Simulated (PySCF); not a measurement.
NMR shielding calculation of C2H9ClF2O4Si4

C2H9ClF2O4Si4, SMILES C[Si]1(C)O[Si@@H](F)O[SiH](Cl)O[Si@H](F)O1, computed with GIAO PBE0/pcSseg-1 NMR shielding, non-relativistic, gas phase (PySCF 2.14.0).

The geometry comes from this level: GFN2-xTB. Figures and captions count atoms from 1; the log counts them from 0 in places.

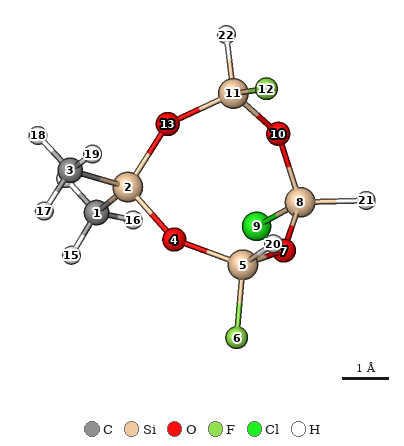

**Figure 1.** The structure (ball-and-stick view, seen at a tilt; atoms are numbered from 1 in the order of the input).

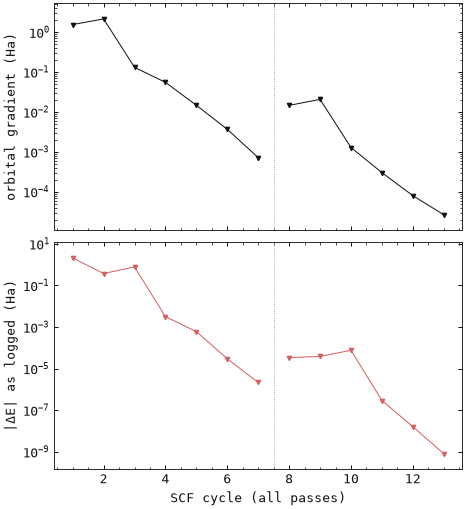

**Figure 2.** Convergence of the self-consistent field: orbital gradient and size of the energy change against the SCF cycle. The dotted line marks the change from a coarse to the final integration grid. The first 7 cycles use a coarse grid, the final grid takes over at cycle 8, and the field converges after 13 cycles in all.

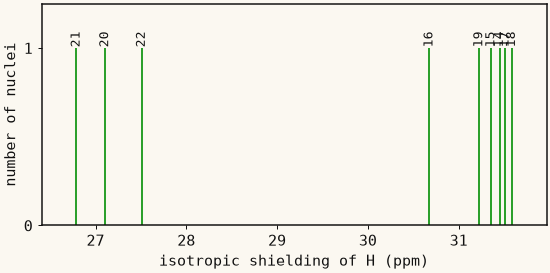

**Figure 3.** Isotropic shieldings of the hydrogen nuclei in this fixed geometry, labelled by atom number; shielding grows to the right, so chemical shift grows to the left. The least shielded is H21 (26.8 ppm), the most shielded H18 (31.6 ppm).

The input and output of the run follow.

The input
```
{"job": {"xc": "PBE0", "basis": "pcSseg-1", "kind": "nmr", "pop": false}, "charge": 0, "multiplicity": 1}
C     -1.471606     0.296788    -1.640720
Si    -1.215350     0.372580     0.234690
C     -2.693619     0.903996     1.287834
O     -0.747297    -1.099929     0.778345
Si     0.451105    -2.093040     1.146599
F     -0.071577    -3.548205     0.748356
O      1.750025    -1.885835     0.210493
Si     2.695395    -0.835251    -0.562917
Cl     2.193560    -0.801346    -2.476999
O      2.514345     0.662261     0.018225
Si     1.553292     1.656665     0.845532
F      1.809691     1.328558     2.392197
O     -0.000682     1.434383     0.551392
H     -1.777946     1.260551    -2.036606
H     -2.239539    -0.425133    -1.901718
H     -0.559383     0.004797    -2.156157
H     -3.514925     0.202626     1.187637
H     -3.054580     1.880939     0.984731
H     -2.432632     0.960495     2.340822
H      0.815942    -2.036458     2.537983
H      4.060488    -1.222443    -0.291408
H      1.924882     3.002389     0.510677
```

The first line tells a small driver script what to run in PySCF; the rest is the geometry in Å.

Run as:
```bash
OMP_NUM_THREADS=1 python <driver script> task.json out
```

What the program printed
```
coarse grid: 22392 points
cycle   1  E = -2199.1048124974  dE =  2.127e+00  |g| = 1.550e+00  |ddm| = 4.677e+00
cycle   2  E = -2198.7283354259  dE =  3.765e-01  |g| = 2.146e+00  |ddm| = 2.318e+00
cycle   3  E = -2199.5059366930  dE = -7.776e-01  |g| = 1.310e-01  |ddm| = 1.460e+00
cycle   4  E = -2199.5091076326  dE = -3.171e-03  |g| = 5.513e-02  |ddm| = 1.536e-01
cycle   5  E = -2199.5097108722  dE = -6.032e-04  |g| = 1.467e-02  |ddm| = 4.359e-02
cycle   6  E = -2199.5097405099  dE = -2.964e-05  |g| = 3.664e-03  |ddm| = 1.064e-02
cycle   7  E = -2199.5097426631  dE = -2.153e-06  |g| = 7.139e-04  |ddm| = 2.877e-03
final grid: 198256 points
cycle   8  E = -2199.6341824887  dE = -3.384e-05  |g| = 1.461e-02  |ddm| = 2.329e-02
cycle   9  E = -2199.6341440379  dE =  3.845e-05  |g| = 2.064e-02  |ddm| = 2.076e-02
cycle  10  E = -2199.6342199325  dE = -7.589e-05  |g| = 1.279e-03  |ddm| = 1.279e-02
cycle  11  E = -2199.6342202239  dE = -2.914e-07  |g| = 3.010e-04  |ddm| = 1.018e-03
cycle  12  E = -2199.6342202398  dE = -1.592e-08  |g| = 7.954e-05  |ddm| = 2.271e-04
cycle  13  E = -2199.6342202406  dE = -8.022e-10  |g| = 2.647e-05  |ddm| = 6.203e-05
converged SCF energy = -2199.6342202406

GIAO shielding tensors (ppm)
atom      isotropic    diamagn.    paramagn.     s11        s22        s33       span
  0 C      184.147     260.224     -76.078    178.008    179.835    194.596     16.588
  1 Si     360.205     885.195    -524.990    325.029    336.013    419.573     94.545
  2 C      184.848     256.107     -71.259    178.675    178.998    196.872     18.198
  3 O      218.635     406.169    -187.533    166.242    220.548    269.116    102.874
  4 Si     425.043     883.001    -457.959    410.888    427.071    437.170     26.282
  5 F      315.693     467.734    -152.041    266.927    284.193    395.961    129.034
  6 O      209.946     404.677    -194.731    163.602    201.840    264.397    100.796
  7 Si     402.978     882.515    -479.537    391.359    395.521    422.053     30.693
  8 Cl     867.172    1151.927    -284.755    784.788    800.622   1016.107    231.319
  9 O      210.207     404.736    -194.529    172.405    191.573    266.643     94.238
 10 Si     426.055     883.837    -457.782    414.427    422.416    441.322     26.895
 11 F      313.577     470.160    -156.583    270.213    279.444    391.073    120.861
 12 O      218.713     406.090    -187.377    184.019    208.209    263.909     79.891
 13 H       31.451      32.574      -1.123     27.551     28.214     38.588     11.037
 14 H       31.357      32.630      -1.273     27.589     28.072     38.410     10.821
 15 H       30.676      37.545      -6.869     24.142     29.108     38.778     14.636
 16 H       31.514      30.216       1.298     27.053     28.899     38.589     11.536
 17 H       31.584      30.234       1.350     27.204     28.908     38.640     11.437
 18 H       31.224      31.564      -0.339     26.586     29.506     37.582     10.996
 19 H       27.104      30.996      -3.892     23.458     24.341     33.512     10.054
 20 H       26.789      26.557       0.232     22.734     23.374     34.259     11.525
 21 H       27.507      29.935      -2.428     23.431     24.142     34.949     11.518
```

Summary

| quantity | value |
| --- | --- |
| outcome | converged |
| total energy | −2199.634220 hartree |
| HOMO | −8.67 eV |
| LUMO | 0.84 eV |
| dipole moment | 2.10 D |
| isotropic shielding, C | 184.1 to 184.8 ppm |
| isotropic shielding, Si | 360.2 to 426.1 ppm |
| isotropic shielding, O | 209.9 to 218.7 ppm |
| isotropic shielding, F | 313.6 to 315.7 ppm |
| isotropic shielding, Cl | 867.2 ppm |
| hardware | 1 CPU thread, shared host |
| wall time | 77 s |
| peak memory | 1.7 GiB |

Hardware: one thread of Intel Xeon 6975P-C. The machine was shared with other jobs.
